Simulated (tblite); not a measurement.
## Polarizability calculation of C2H8GaN

- system: C2H8GaN
- method: GFN1-xTB, R-SCC (tblite 0.8.0)

The geometry comes from this level: GFN2-xTB.

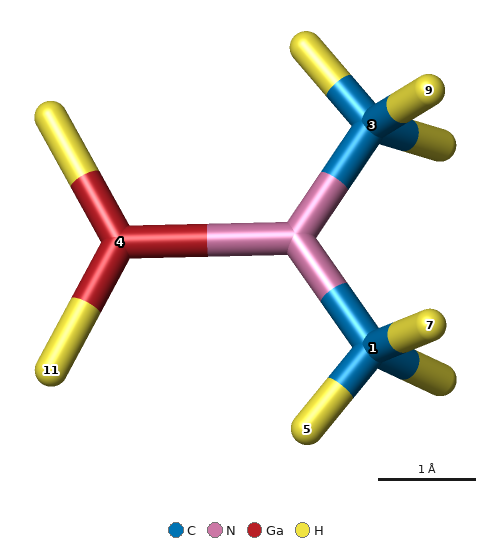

**Figure 1.** The input geometry (stick view, seen at a tilt; atoms are numbered from 1 in the order of the input). Sticks mark near contacts. Bond lengths as drawn: C–H 1.10 Å, C–N 1.45 Å, Ga–H 1.55 Å and Ga–N 1.82 Å.

The input (script.py)
```python
import json
import numpy as np
from tblite.interface import Calculator
from tblite.library import ffi
from tblite.interface import symbols_to_numbers

symbols = list(map(str, np.loadtxt("geom.xyz", skiprows=2, usecols=0, dtype=str, ndmin=1)))
numbers = np.array(symbols_to_numbers(symbols))
positions = np.loadtxt("geom.xyz", skiprows=2, usecols=(1, 2, 3), ndmin=2) / 0.529177210903

def dipole(field):
    xtb = Calculator("GFN1-xTB", numbers, positions, charge=0, uhf=0)
    xtb.set("verbosity", 0)
    xtb.set("accuracy", 0.01)
    xtb.add("electric-field", ffi.new("double[3]", list(field)))
    return xtb.singlepoint()

F = 0.001  # field step, atomic units
result = dipole([0.0, 0.0, 0.0])
alpha = np.array([(dipole(F * v).get('dipole') - dipole(-F * v).get('dipole')) / (2 * F) for v in np.eye(3)])
print(f"E = {result.get('energy'):.8f} Eh")
print("polarizability tensor (bohr^3)")
for row in alpha:
    print("".join(f"{v:12.4f}" for v in row))
w = np.linalg.eigvalsh((alpha + alpha.T) / 2)
print("principal values", np.round(w, 3), " isotropic %.3f" % w.mean())
out = {k: np.asarray(result.get(k)).tolist() for k in ("energy", "gradient", "charges", "dipole", "orbital-energies", "orbital-occupations")}
out.update(symbols=symbols, positions=(positions * 0.529177210903).tolist(), alpha=alpha.tolist())
json.dump(out, open("results.json", "w"))
```

File geom.xyz
```
12
start geometry
C     -0.160090     1.333580    -0.465570
N     -0.019740    -0.041240    -0.027930
C      0.745600    -0.192340     1.193860
Ga    -0.744760    -1.450270    -0.925950
H     -0.748100     1.345760    -1.389630
H     -0.676660     1.942400     0.286990
H      0.816640     1.792400    -0.664710
H      0.277690     0.344270     2.028850
H      1.768770     0.185260     1.074530
H      0.792440    -1.257690     1.444920
H     -1.529740    -1.136850    -2.227590
H     -0.522050    -2.865270    -0.327760
```

Launched with:
```bash
python script.py
```

What the program printed
```
E = -13.03364047 Eh
polarizability tensor (bohr^3)
     36.8158      3.0435      4.7277
      3.0437     45.2284      2.7584
      4.7277      2.7586     40.3935
principal values [33.464 40.419 48.555]  isotropic 40.813
```

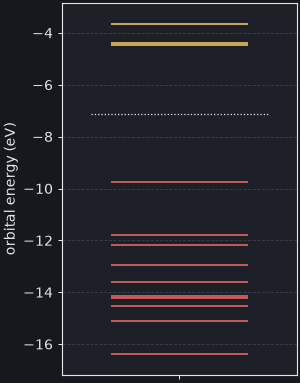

**Figure 2.** Orbital energies near the frontier; the dotted line parts filled from empty levels, and levels within 0.02 eV of each other stand side by side. Highest filled −9.76 eV, lowest empty −4.48 eV, 5.28 eV apart.

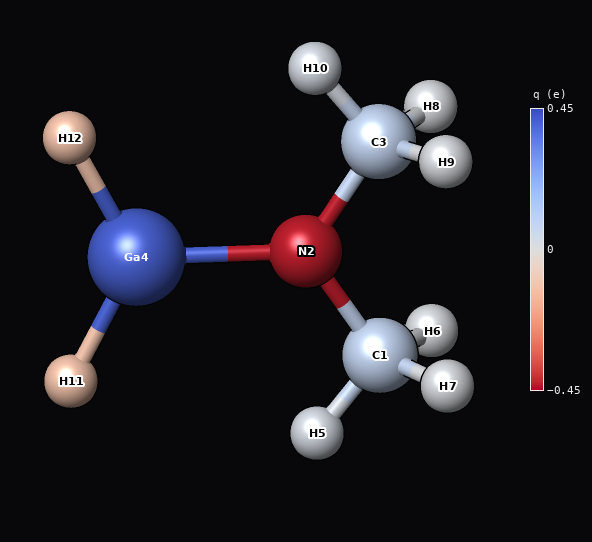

**Figure 3.** Mulliken charges, as the colour of each atom (ball-and-stick view, seen at a tilt; atoms are numbered from 1 in the order of the input). By element: C +0.08, N −0.43, Ga +0.40 and H −0.11 to +0.02 e.

Results in brief

```csv
quantity,value
outcome,converged
total energy,−13.033640 hartree
basis functions,37
largest force,1.011 eV/Å
HOMO,−9.76 eV
LUMO,−4.48 eV
dipole moment,0.81 D
hardware,"1 thread of Intel Xeon @ 2.50GHz (Skylake/Cascade Lake), 189 GiB of memory available, shared host"
peak memory,0.067 GiB
```

Run time: the tblite run behind this (12 atoms in its input) took 0.49 s of wall time on one thread of Intel Xeon at 2.5 GHz (Skylake/Cascade Lake). The machine was shared with other jobs, which can slow a run.
